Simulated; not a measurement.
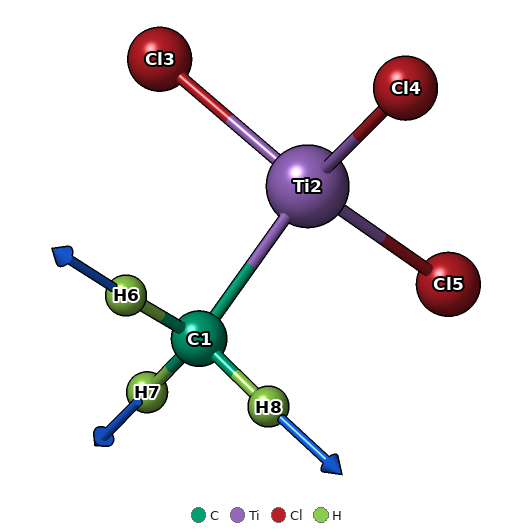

The arrows show one normal mode. Charge 0, singlet. Harmonic vibrations computed with RKS PBE0-D4/def2-TZVP at a stationary point of the same level.

**What kind of motion is it?**

Mostly in-phase stretching of 3 C–H bonds.

**Estimate its harmonic wavenumber.**

3029 cm⁻¹; it is mode 16 of 18 counted from the lowest.

A run of the PBE0-D4/def2-TZVP vibrational analysis behind this (8 atoms in its input) took 2.2 min of wall time on 4 threads of AMD EPYC 7R43. The host was shared, so the time is rough. The program was a development build.
